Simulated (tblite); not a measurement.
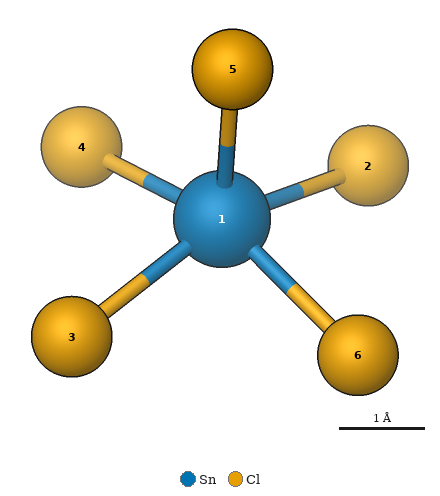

*The structure as given in the input (ball-and-stick view, seen at a tilt; atoms are numbered from 1 in the order of the input). Sticks mark near contacts.*

# Run report: SnCl5 (charge −1), saddle-point search

The run: saddle-point search of SnCl5, charge −1. Method and program: GFN2-xTB saddle search (eigenvector following) and harmonic vibrations, gas phase (tblite 0.8.0).

**Input**
```
{"job": {"xc": "GFN2-xTB", "basis": "xTB", "kind": "saddle"}, "charge": -1, "multiplicity": 1}
Sn     0.028165    -0.047893    -0.000079
Cl     0.249643    -0.494280     2.399216
Cl     0.307390    -0.484988    -2.395398
Cl     2.358317     0.717734     0.020189
Cl    -1.163604     2.008680    -0.016354
Cl    -1.779911    -1.699252    -0.007574
```

The first line tells a small driver script what to run in tblite; the rest is the geometry in Å.

Machine: 1 CPU thread, shared host.

Launched with:
```bash
OMP_NUM_THREADS=1 python <driver script> task.json out
```

**Log**
```
step      E/eV     max force
  0    -688.89133   0.0307
  1    -688.89174   0.0000
lowest wavenumbers (cm-1): -27.6 90.3 90.4 101.4 120.9 120.9
```

**Trajectory as extended XYZ (Å, eV, eV/Å), 2 frames, from step=0 to step=1**
```
6
Properties=species:S:1:pos:R:3:forces:R:3 step=0 energy=-688.89133
Sn    0.0282   -0.0479   -0.0001    0.0250  -0.0080  -0.0020
Cl    0.2496   -0.4943    2.3992    0.0210   0.0150   0.0110
Cl    0.3074   -0.4850   -2.3954   -0.0050  -0.0050  -0.0020
Cl    2.3583    0.7177    0.0202   -0.0100  -0.0060   0.0110
Cl   -1.1636    2.0087   -0.0164   -0.0130   0.0130   0.0030
Cl   -1.7799   -1.6993   -0.0076   -0.0190  -0.0100  -0.0220
6
Properties=species:S:1:pos:R:3:forces:R:3 step=1 energy=-688.89174
Sn    0.0289   -0.0496    0.0003    0.0000   0.0000   0.0000
Cl    0.2604   -0.4884    2.4012    0.0000   0.0000   0.0000
Cl    0.3090   -0.4898   -2.3952    0.0000   0.0000   0.0000
Cl    2.3574    0.7173    0.0237    0.0000   0.0000   0.0000
Cl   -1.1685    2.0067   -0.0126    0.0000   0.0000   0.0000
Cl   -1.7873   -1.6963   -0.0174    0.0000   0.0000   0.0000
```

**Key numbers**

| quantity | value |
| --- | --- |
| outcome | converged |
| total energy | −688.8917 eV |
| point group | C4v |
| wall time | 0.85 s |
| peak memory | 0.19 GiB |

Hardware: one thread of Arm Neoverse V2. The machine was shared with other jobs.
